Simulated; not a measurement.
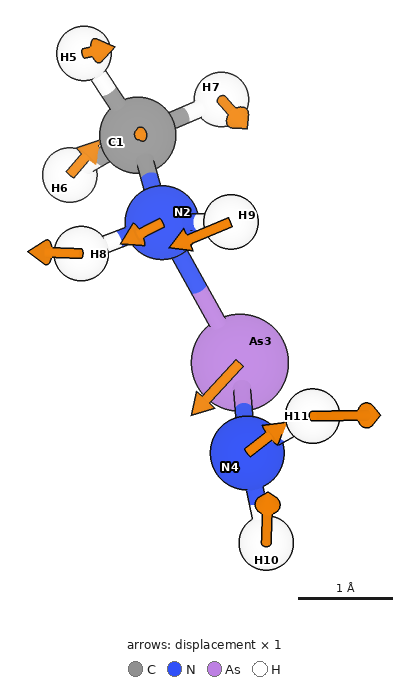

A relaxation of CH7AsN2. The starting structure is drawn; orange arrows show the displacements, at their true length. The two geometries are superimposed by the best rigid fit.

Style: ball-and-stick. Shown from a free direction.

The run was meant to prepare an end point of a later path (hydrogen shift) calculation, from a guessed geometry; whether the relaxed structure still is that end point isn't judged here.

Method: RKS r2SCAN-D4/def2-SVP.

Input
```yaml
crystal:
  periodic: [false, false, false]
  atoms:
    - { symbol: C, position_ang: [-0.2013, 1.6445, 0.668] }
    - { symbol: "N", position_ang: [-0.2867, 0.2291, 0.6735] }
    - { symbol: As, position_ang: [0.8322, -0.4131, -0.7212] }
    - { symbol: "N", position_ang: [0.3812, -2.2021, -0.4388] }
    - { symbol: H, position_ang: [-0.9209, 2.0765, 1.4287] }
    - { symbol: H, position_ang: [-0.5896, 2.0938, -0.3301] }
    - { symbol: H, position_ang: [0.8072, 2.0508, 0.8688] }
    - { symbol: H, position_ang: [-1.2187, -0.0505, 0.4326] }
    - { symbol: H, position_ang: [0.15024, -0.45655, 1.32202] }
    - { symbol: H, position_ang: [0.6727, -2.7642, -1.2199] }
    - { symbol: H, position_ang: [0.7974, -2.5575, 0.4352] }
basis:
  gaussian: { orbitals: def2-SVP }
hamiltonian:
  xc: r2scan
  dispersion: d4
relax:
  f_tol: 0.02
  max_steps: 50
```

Command:
```bash
dft run input.yaml --threads 2 --pin off --max-ram 3072MiB --backend cpu --events-out ev --progress --plain --runs-dir out
```

**What happened in the run?**

After 18 accepted moves (22 points after the start) the energy has fallen by 31.0 kcal/mol. Largest force component: 3.1 eV/Å at the start, 0.0076 eV/Å at the end. The line search rejected the trial steps at points 6, 8, 17, 19 of the run, counted from 0. H11 moves most after the best rigid fit: 1.14 Å. Largest moves by element: H 1.14 Å, As 0.79 Å, N 0.56 Å, C 0.15 Å. Near-neighbour distances that change, for instance: C1–As3 2.689 → 3.088 Å, N2–As3 1.900 → 2.118 Å, C1–H6 1.161 → 1.099 Å, C1–N2 1.418 → 1.467 Å. Bond angles that change, for instance: C1–N2–H9 129.4° → 112.7°, C1–N2–As3 107.4° → 117.8°, N2–C1–H7 114.9° → 108.1°. Among other motions, groups turn about N2–As3 by about 60°, As3–N4 by about 45°. Cost: 52 s on 2 threads of Intel(R) Xeon(R) Platinum 8488C (Sapphire Rapids) (shared host), peak memory 0.21 GiB.
